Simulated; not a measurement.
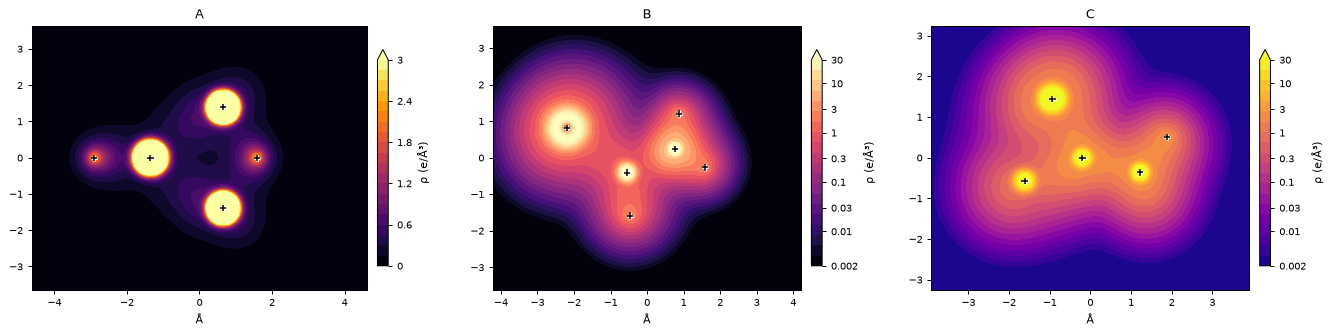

The total electron density of 3 systems, each on a plane through atoms (crosses mark nuclei in the plane).

Theory: RKS PBE0-D4/def2-TZVPP.

System 1: C$_{2}$H$_{5}$BS, the plane of atoms C2, B1 and S4. Geometry: PBE0-D4/def2-TZVP.

```yaml
atoms:
  - { symbol: B, position_ang: [-0.2917, 1.2916, -1.0339] }
  - { symbol: C, position_ang: [-0.0880, -0.0069, -0.2506] }
  - { symbol: C, position_ang: [0.0563, -0.5767, 1.0907] }
  - { symbol: S, position_ang: [-0.0810, -0.7130, -1.7206] }
  - { symbol: H, position_ang: [-1.4032, 1.7125, -1.1813] }
  - { symbol: H, position_ang: [0.6615, 1.9682, -1.2942] }
  - { symbol: H, position_ang: [0.1898, -1.6588, 1.0894] }
  - { symbol: H, position_ang: [0.9045, -0.0933, 1.5879] }
  - { symbol: H, position_ang: [-0.8248, -0.3067, 1.6834] }
```

System 2: BH$_{3}$IO (SMILES [OH2+]BI) (charge +1), the molecular plane. Geometry: PBE0-D4/def2-TZVP; core potentials replace the inner electrons of I.

```xyz
6

O    -0.6281   -0.3987    0.2860
B     0.6478    0.1770   -0.1378
I     0.5762    1.8735   -1.2732
H    -1.4861   -0.0031    0.0459
H    -0.6838   -1.2055    0.8284
H     1.5739   -0.4433    0.2508
```

System 3: AlH$_{6}$Si$_{2}$ (charge +1), the plane of atoms Si3, Al2 and H6. Geometry: PBE0-D4/def2-TZVP.

| atom | x (Å) | y (Å) | z (Å) |
| --- | --- | --- | --- |
| Si | -0.8852 | 0.4877 | -0.9850 |
| Al | 0.2358 | 1.4649 | 0.9501 |
| Si | 0.8201 | -0.8936 | 0.7214 |
| H | -2.2597 | -0.0627 | -0.9248 |
| H | -0.3208 | 0.5553 | -2.3536 |
| H | 0.4432 | 2.7599 | 1.7910 |
| H | 2.0307 | -1.3546 | 0.0016 |
| H | -0.1604 | -0.9865 | -0.6383 |
| H | 0.0963 | -1.9702 | 1.4376 |

Which map belongs to which system?

Panel A is system 3, AlH$_{6}$Si$_{2}$: the plane holds Si, Al and H. Al–Si (2.44 Å): ρ at the midpoint is about 0.49 e/Å³. Panel B is system 2, BH$_{3}$IO: the plane holds O, B, I and H. B–O (1.46 Å): ρ is about 1.6 e/Å³ halfway. Panel C is system 1, C$_{2}$H$_{5}$BS: the plane holds B, C, S and H. C–C (1.46 Å): ρ at the midpoint is about 1.9 e/Å³.

Timing: 3 timed runs behind this (PBE0-D4/def2-TZVPP; inputs of 6 to 9 atoms) took 2.1 to 5.5 s of wall time each, on 2 threads of Arm Neoverse V1 or Intel Xeon Platinum 8259CL. Launch command: `dft run in.yaml --threads 2 --pin off --events-out ev --progress --plain --max-ram 4352MiB`. The hosts were shared, so the times are rough. The program was a development build.
